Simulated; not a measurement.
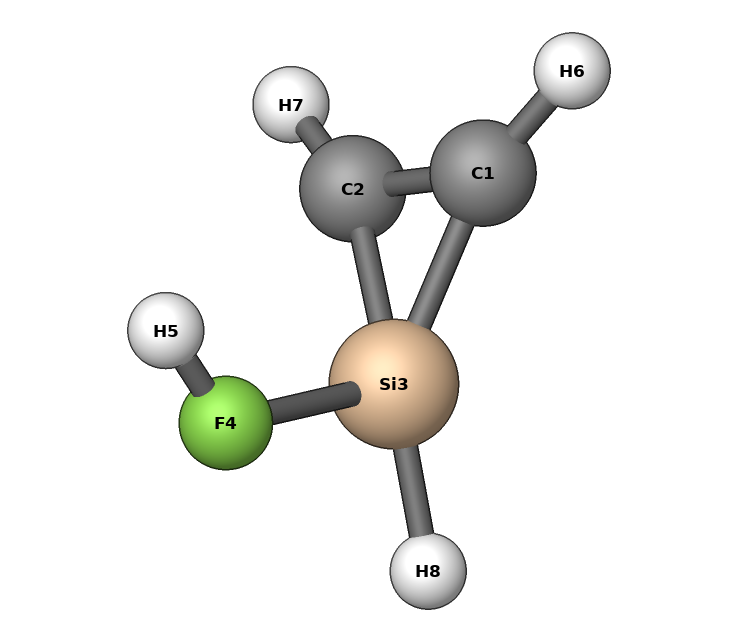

The questions are on Mulliken charges. The species has charge +1 and is a spin singlet. The computed structure is the end point of a PBE-D4/def2-SVP optimisation. No frequency run is at hand to confirm it as a minimum. Method: RKS PBE-D4/def2-SVP.

Q: Which atom carries the highest charge (most positive or least negative)?

A: Si3 (0.49 e).

Q: And the lowest?

A: F4 (−0.09 e).

List the Mulliken charges.

```csv
atom,value (e)
C1,−0.04
C2,−0.04
Si3,0.49
F4,−0.09
H5,0.34
H6,0.12
H7,0.12
H8,0.09
```

Mulliken values depend strongly on the basis set and can even reverse the polarity of a bond.

Timing: the run behind this (8 atoms in its input) took 29 s (wall time) on 2 threads of Arm Neoverse V1. The host was shared, so the time is rough. The program was a development build.
